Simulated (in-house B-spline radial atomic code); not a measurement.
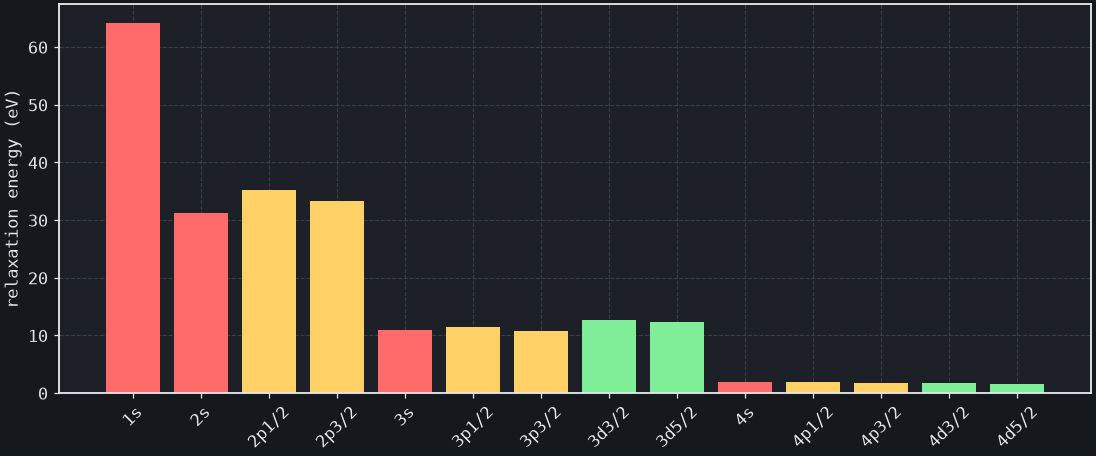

System: the Pm¹⁵⁺ ion, configuration [Kr] 4d10. Level of theory: Dirac-Hartree-Fock, average of configuration, Fermi nucleus, basis-set limit. Computed with an in-house B-spline radial code. One electron is taken from each of the shells shown in turn, and the ion is relaxed; bars are coloured by l. The plot shows the relaxation energy, Koopmans' value −ε less the difference of self-consistent energies.

### Which hole relaxes most, and what are the binding energies?

Among the shells shown the largest bar is that of 1s. 1s: −ε = 45.76 keV, relaxed 45.70 keV, relaxation 64.2 eV; 2s: −ε = 7817 eV, relaxed 7785 eV, relaxation 31.3 eV; 2p1/2: −ε = 7400 eV, relaxed 7365 eV, relaxation 35.3 eV; 2p3/2: −ε = 6839 eV, relaxed 6805 eV, relaxation 33.4 eV; 3s: −ε = 2000 eV, relaxed 1990 eV, relaxation 10.9 eV; 3p1/2: −ε = 1821 eV, relaxed 1810 eV, relaxation 11.5 eV; 3p3/2: −ε = 1706 eV, relaxed 1695 eV, relaxation 10.8 eV; 3d3/2: −ε = 1399 eV, relaxed 1386 eV, relaxation 12.7 eV.

Run times: 15 timed runs behind this took 0.79 to 0.94 s of wall time each (median 0.94 s), on one thread (processor not recorded).
